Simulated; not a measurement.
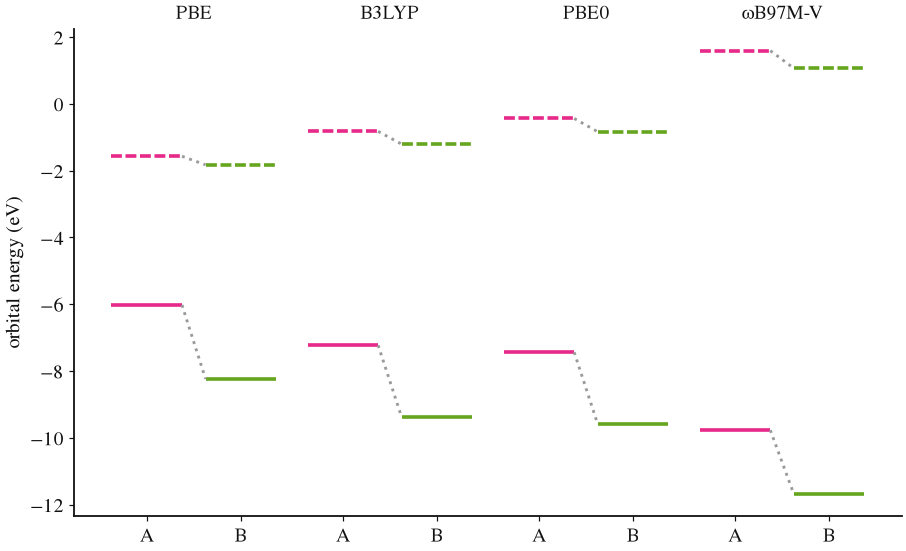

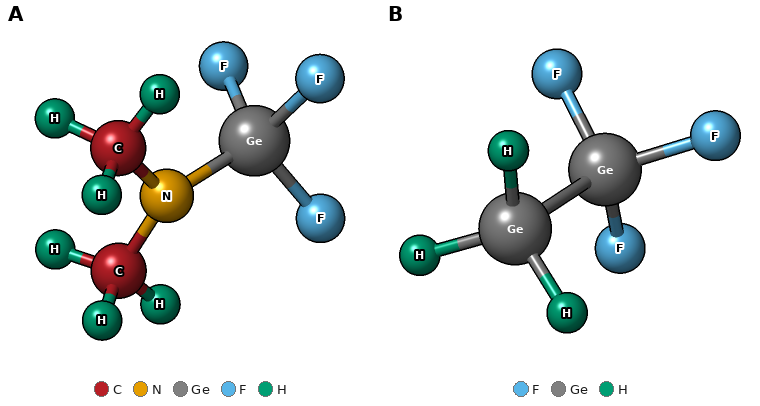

One change: A, C₂H₆F₃GeN (SMILES C[N](C)[Ge]([F])([F])[F]), becomes B, Ge₂H₃F₃ (SMILES [F][Ge]([F])([F])[GeH3]). C₂H₆N (bound through N) on Ge is replaced by GeH₃. HOMO (solid) and LUMO (dashed) computed in def2-TZVPP at PBE0-D4/def2-TZVP geometries, both minima by their frequencies, gas phase. Empty levels above zero depend strongly on the basis.

> What does the change do to HOMO and LUMO?

PBE: the HOMO falls by 2.21 eV, the LUMO falls by 0.26 eV, and the separation goes from 4.45 to 6.41 eV. B3LYP: the HOMO falls by 2.15 eV, the LUMO falls by 0.38 eV, and the separation goes from 6.40 to 8.18 eV. PBE0: the HOMO falls by 2.15 eV, the LUMO falls by 0.40 eV, and the separation goes from 7.00 to 8.76 eV. ωB97M-V: the HOMO falls by 1.91 eV, the LUMO falls by 0.53 eV, and the separation goes from 11.36 to 12.75 eV.

> Do the functionals agree on the effect?

They agree on the direction for both levels; the HOMO shift lies between −2.21 and −1.91 eV and the LUMO shift between −0.53 and −0.26 eV, while the separations themselves differ by up to 6.9 eV between functionals.
